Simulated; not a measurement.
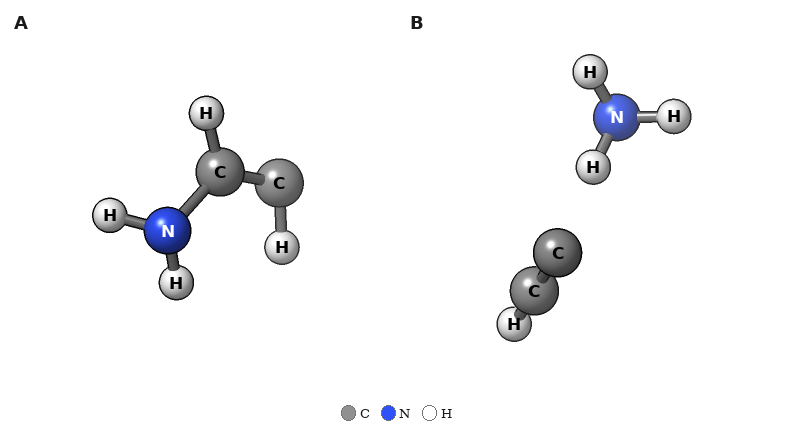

2 stationary structures of one formula. The species has charge −1 and is a spin singlet. Geometries: PBE0-D4/def2-TZVPD. Electronic energies: RHF-CCSD(T) (frozen core)/def2-TZVPPD, without zero-point energy. No frequency run is at hand to confirm each as a minimum. Each is one conformer, not always the lowest.

> Which structure is the most stable?

B is lowest; A lies 29.3 kJ/mol above it (C1).

Give E(B) − E(A) in kJ/mol at these levels too: PBE0-D4/def2-TZVPD; r2SCAN-D4/def2-TZVPPD; RHF-CCSD(T) (frozen core)/def2-TZVPPD; PBE0-D4/def2-TZVPPD; B3LYP-D4/def2-TZVPPD; ωB97M-V/def2-TZVPPD; PBE-D4/def2-TZVPPD.

```tsv
level	E(B) − E(A) (kJ/mol)
PBE0-D4/def2-TZVPD	+0.3
r2SCAN-D4/def2-TZVPPD	−8.8
RHF-CCSD(T) (frozen core)/def2-TZVPPD	−29.3
PBE0-D4/def2-TZVPPD	−0.9
B3LYP-D4/def2-TZVPPD	−18.4
ωB97M-V/def2-TZVPPD	−24.2
PBE-D4/def2-TZVPPD	+1.3
```

Time and hardware: 14 timed runs behind this (inputs of 7 atoms) took 1.1 to 33 s of wall time each (median 3 s), on 2 threads of Arm Neoverse V2. The hosts were shared with other jobs. The program was a development build.
